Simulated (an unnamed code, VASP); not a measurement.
**VSi64: VASP beside the unnamed code**

Wanted: the spread between two codes on one cell, functional and k mesh. The structure shown is the end of the VASP relaxation below.

Method: plane waves, with VASP 6.6.1 beside it; single point at PBEsol, in the unnamed code.

## (1) Starting point

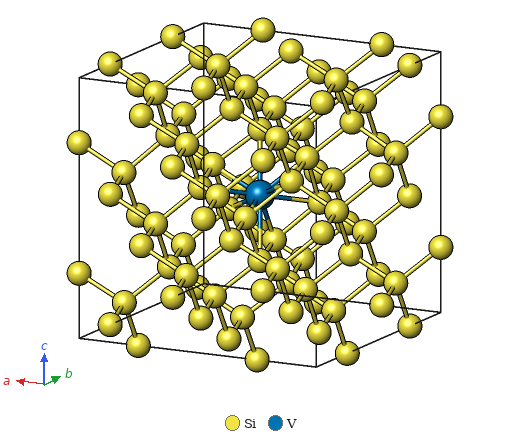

The starting structure, seen from a free direction (silicon yellow, vanadium blue). Some periodic images of atoms are drawn too.

The cell holds 65 atoms: 64 Si and 1 V. Its edges and angles: a = 10.877 Å, b = 10.877 Å, c = 10.877 Å, α = 90.0°, β = 90.0°, γ = 90.0°. It derives from Si. Nearest the centre at fractional (0.250, 0.250, 0.250): V65 at 0.01 Å, Si36 at 2.44 Å, Si37 at 2.45 Å, Si48 at 2.45 Å, Si40 at 2.46 Å, Si16 at 2.73 Å, Si5 at 2.73 Å, Si8 at 2.74 Å. The cell carries charge +2.

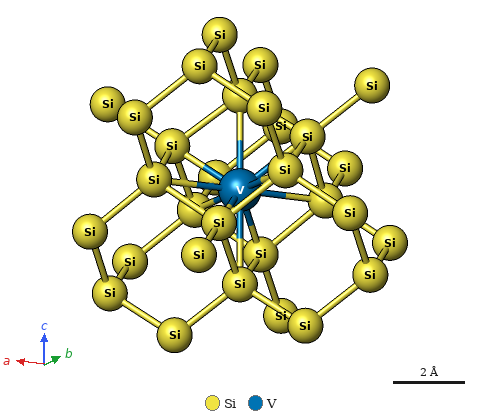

The atoms within 5 Å of the centre.

## (2) VASP: relaxation, PBEsol

This run makes the geometry at which the two programs are then compared.

Lines of VASP's logs that name or quote its potential files are left out.

INCAR reads:

```
SYSTEM = VSi64
PREC = Normal
ENCUT = 300
EDIFF = 1E-05
NELM = 120
ISMEAR = 0
SIGMA = 0.05
LREAL = Auto
ALGO = Fast
GGA = PS
NELECT = 259
NBANDS = 176
ISPIN = 2
MAGMOM = 0 0 0 0 0 0 0 0 0 0 0 0 0 0 0 0 0 0 0 0 0 0 0 0 0 0 0 0 0 0 0 0 0 0 0 0.6 0.6 0 0 0 0 0 0 0 0 0 0 0.6 0 0 0 0 0 0 0 0 0 0 0 0 0 0 0 0 0.6
LASPH = .TRUE.
LMAXMIX = 4
LORBIT = 11
LWAVE = True
LCHARG = .FALSE.
KPAR = 4
NCORE = 2
IBRION = 2
NSW = 50
ISIF = 2
EDIFFG = -0.03
POTIM = 0.4
MAXMIX = 40
ISYM = 0
```

POSCAR reads:

```
VSi64
1.0
   10.8774530944      0.0000000000      0.0000000000
    0.0000000000     10.8774530944      0.0000000000
    0.0000000000      0.0000000000     10.8774530944
Si V
64 1
Direct
    0.5000000000      0.0000000000      0.0000000000
    0.7500000000      0.2500000000      0.0000000000
    0.7500000000      0.0000000000      0.2500000000
    0.0000000000      0.0000000000      0.0000000000
    0.2490931000      0.2478152600      0.0012547700
    0.5000000000      0.5000000000      0.0000000000
    0.7500000000      0.7500000000      0.0000000000
    0.2505186000      0.0009117100      0.2511321700
    0.4972123300      0.2521600100      0.2556723800
    0.7500000000      0.5000000000      0.2500000000
    0.5000000000      0.0000000000      0.5000000000
    0.7500000000      0.2500000000      0.5000000000
    0.7500000000      0.0000000000      0.7500000000
    0.0000000000      0.5000000000      0.0000000000
    0.2500000000      0.7500000000      0.0000000000
    0.0026732500      0.2493518600      0.2536525500
    0.2448355700      0.5031124700      0.2528541600
    0.5000000000      0.7500000000      0.2500000000
    0.0000000000      0.0000000000      0.5000000000
    0.2507555000      0.2492267100      0.4978734400
    0.5000000000      0.5000000000      0.5000000000
    0.7500000000      0.7500000000      0.5000000000
    0.2500000000      0.0000000000      0.7500000000
    0.5000000000      0.2500000000      0.7500000000
    0.7500000000      0.5000000000      0.7500000000
    0.0000000000      0.7500000000      0.2500000000
    0.0000000000      0.5000000000      0.5000000000
    0.2500000000      0.7500000000      0.5000000000
    0.0000000000      0.2500000000      0.7500000000
    0.2500000000      0.5000000000      0.7500000000
    0.5000000000      0.7500000000      0.7500000000
    0.0000000000      0.7500000000      0.7500000000
    0.6250000000      0.1250000000      0.1250000000
    0.8750000000      0.3750000000      0.1250000000
    0.8750000000      0.1250000000      0.3750000000
    0.1317773300      0.1258789200      0.1237414300
    0.3801619700      0.3721117700      0.1276710600
    0.6250000000      0.6250000000      0.1250000000
    0.8750000000      0.8750000000      0.1250000000
    0.3796290800      0.1271108500      0.3751263400
    0.6250000000      0.3750000000      0.3750000000
    0.8750000000      0.6250000000      0.3750000000
    0.6250000000      0.1250000000      0.6250000000
    0.8750000000      0.3750000000      0.6250000000
    0.8750000000      0.1250000000      0.8750000000
    0.1250000000      0.6250000000      0.1250000000
    0.3750000000      0.8750000000      0.1250000000
    0.1255562800      0.3739407800      0.3759743700
    0.3750000000      0.6250000000      0.3750000000
    0.6250000000      0.8750000000      0.3750000000
    0.1250000000      0.1250000000      0.6250000000
    0.3750000000      0.3750000000      0.6250000000
    0.6250000000      0.6250000000      0.6250000000
    0.8750000000      0.8750000000      0.6250000000
    0.3750000000      0.1250000000      0.8750000000
    0.6250000000      0.3750000000      0.8750000000
    0.8750000000      0.6250000000      0.8750000000
    0.1250000000      0.8750000000      0.3750000000
    0.1250000000      0.6250000000      0.6250000000
    0.3750000000      0.8750000000      0.6250000000
    0.1250000000      0.3750000000      0.8750000000
    0.3750000000      0.6250000000      0.8750000000
    0.6250000000      0.8750000000      0.8750000000
    0.1250000000      0.8750000000      0.8750000000
    0.2495064500      0.2480412300      0.2515605700
```

KPOINTS reads:

```
Automatic mesh
0
Gamma
2 2 2
0 0 0
```

The projector-augmented-wave data sets are Si and V (PBE family, release 64).

Run with:

```bash
$ mpirun -np 8 vasp_std
```

Numbers of over 12 decimals in the logs are rounded to 6 here.

Output:

```text
[banner, memory and clock lines left out]
running    8 mpi-ranks, on    1 nodes
[...]
|                                                                             |
|               ----> ADVICE to this user running VASP <----                  |
|                                                                             |
|     You enforced a specific xc type in the INCAR file but a different       |
|     [... a line on the potential file left out ...]
|     I HOPE YOU KNOW WHAT YOU ARE DOING!                                     |
|                                                                             |

 LDA part: xc-table for (Slater+PW92), standard interpolation
 POSCAR, INCAR and KPOINTS ok, starting setup
[...]
entering main loop
       N       E                     dE             d eps       ncg     rms          rms(c)
DAV:   1     0.474182370370E+03    0.47418E+03   -0.69277E+04  5632   0.785E+02
DAV:   2    -0.335967041777E+03   -0.81015E+03   -0.76109E+03  6520   0.153E+02
[...]
RMM:  19    -0.387400404333E+03    0.36169E-04   -0.20383E-04  5958   0.411E-02    0.230E-02
RMM:  20    -0.387400406348E+03   -0.20159E-05   -0.84303E-05  4885   0.183E-02
   1 F= -.38740041E+03 E0= -.38739691E+03  d E =-.387400E+03  mag=    -2.2565
[... from here on, the cycles between the ionic steps are left out ...]
   2 F= -.38782941E+03 E0= -.38782595E+03  d E =-.429003E+00  mag=    -2.3435
   3 F= -.38784804E+03 E0= -.38784418E+03  d E =-.447637E+00  mag=    -2.3894
   4 F= -.38791559E+03 E0= -.38791112E+03  d E =-.675482E-01  mag=    -2.4395
   5 F= -.38793857E+03 E0= -.38793360E+03  d E =-.905264E-01  mag=    -2.4903
   6 F= -.38795958E+03 E0= -.38795440E+03  d E =-.210130E-01  mag=    -2.5461
   7 F= -.38796296E+03 E0= -.38795769E+03  d E =-.243931E-01  mag=    -2.5786
   8 F= -.38796682E+03 E0= -.38796153E+03  d E =-.385698E-02  mag=    -2.5923
   9 F= -.38796715E+03 E0= -.38796186E+03  d E =-.419175E-02  mag=    -2.5961
  10 F= -.38796813E+03 E0= -.38796283E+03  d E =-.974253E-03  mag=    -2.5958
 trial-energy change:   -0.000974  1 .order   -0.000955   -0.001405   -0.000506
 step:   2.3782(harm=  2.3782)  dis= 0.00316  next Energy=  -387.968252 (dE=-0.110E-02)
 reached required accuracy - stopping structural energy minimisation
 writing wavefunctions
```

Parts of OUTCAR (step 2):

```text
  FREE ENERGIE OF THE ION-ELECTRON SYSTEM (eV)
  ---------------------------------------------------
  free  energy   TOTEN  =      -387.9681289809 eV

  energy  without entropy=     -387.9575399601  energy(sigma->0) =     -387.96283447

 reached required accuracy - stopping structural energy minimisation

 magnetization (x)
# of ion       s       p       d       tot
------------------------------------------
    1        0.000  -0.000   0.000  -0.000
    2       -0.000  -0.002   0.000  -0.002
    3       -0.000  -0.002   0.000  -0.002
    4       -0.002  -0.007   0.000  -0.009
    5       -0.000  -0.019   0.000  -0.020
    6       -0.002  -0.007   0.000  -0.009
    7       -0.001  -0.002   0.000  -0.003
    8       -0.000  -0.019   0.000  -0.020
    9       -0.000  -0.019   0.000  -0.020
   10       -0.000  -0.002   0.000  -0.002
   11       -0.002  -0.007   0.000  -0.009
   12       -0.000  -0.002   0.000  -0.002
   13       -0.001  -0.002   0.000  -0.003
[...]
--------------------------------------------------
tot         -0.032  -0.181  -1.704  -1.917

[... 1 further part left out ...]
```

(Continued in part 2 of 2.)

[Lines on the potential files, build, host, timing and source positions are cut from VASP's logs without a mark.]

[Logs are printed without paths, hosts, clocks, repeated set-up lines and the standing remarks that a program may print on its own settings, such as how far it seeks lower states.]

[Hosts, paths, dates, database ids (printed as entryN), source tags and the programs' standing remarks are cut or masked in the printed files.]
